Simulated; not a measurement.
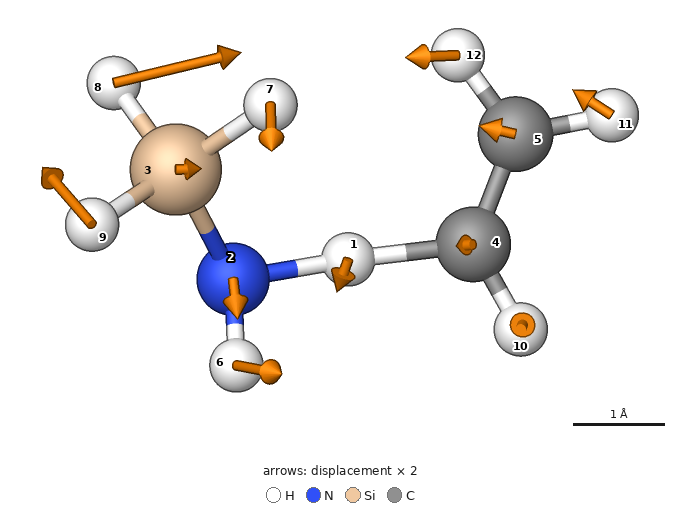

A constrained relaxation of C2H8NSi (multiplicity 2). The starting structure is drawn; orange arrows show the displacements, magnified 2 times. The two geometries are superimposed by the best rigid fit.

A ball-and-stick model, seen at a tilt.

The reaction that was planned forms H1–C4 and breaks H1–N2 (atoms numbered from 1 in input order).

The calculation used an electronic-structure code, UKS PBE0-D4/def2-SVP.

Input
```yaml
crystal:
  periodic: [false, false, false]
  atoms:
    - {symbol: H, position_ang: [-0.819000, -0.340600, -0.110100]}
    - {symbol: N, position_ang: [-0.435700, -0.988500, 0.999900]}
    - {symbol: Si, position_ang: [1.099000, -0.508400, 1.591300]}
    - {symbol: C, position_ang: [-1.011900, 0.178400, -1.386400]}
    - {symbol: C, position_ang: [-0.582700, 1.383700, -1.628000]}
    - {symbol: H, position_ang: [-0.553100, -1.959900, 0.740800]}
    - {symbol: H, position_ang: [1.973400, 0.040500, 0.543700]}
    - {symbol: H, position_ang: [0.827200, 0.534600, 2.581300]}
    - {symbol: H, position_ang: [1.786900, -1.660100, 2.187100]}
    - {symbol: H, position_ang: [-1.498600, -0.518300, -2.040100]}
    - {symbol: H, position_ang: [-0.687000, 1.850700, -2.600000]}
    - {symbol: H, position_ang: [-0.098600, 1.987800, -0.879700]}
basis:
  gaussian: {orbitals: def2-SVP}
magnetization: {spin_polarized: true, initial_magnetization: 1}
hamiltonian: {xc: pbe0, dispersion: d4}
relax: {f_tol: 0.04, max_steps: 150, escape_saddle: false, constraints: [{distance: [0, 3]}, {distance: [0, 1]}]}
```

Command:
```bash
dft run in.yaml --threads 8 --pin off --events-out ev --progress --plain --max-ram 19148MiB
```

Question: Which element moves most?

Answer: Hydrogen: up to 0.74 Å, against 0.26 Å for nitrogen.

Question: What happened in the run?

Answer: The atom that moves furthest after the best rigid fit is H8 (0.74 Å). By element the largest moves are H 0.74 Å, N 0.26 Å, C 0.21 Å, Si 0.15 Å. Among the contacts that change: N2–Si3 1.713 → 1.760 Å, Si3–H7 1.471 → 1.500 Å, Si3–H8 1.463 → 1.492 Å, C4–H10 1.072 → 1.095 Å. Among the angles between lasting bonds that change: N2–H1–C4 168.3° → 159.6°, H1–N2–Si3 114.0° → 108.4°, Si3–N2–H6 117.5° → 112.7°. Among other motions, groups turn about N2–Si3 by about 40°. After 10 geometry steps the energy has fallen by 4.19 kcal/mol. The largest force component left free by the constraints goes from 0.89 to 0.013 eV/Å.

Timing: the PBE0-D4/def2-SVP run behind this (12 atoms in its input) took 14 s of wall time on 8 threads of Arm Neoverse V2. The host was shared, so the time is rough. The program was a development build.
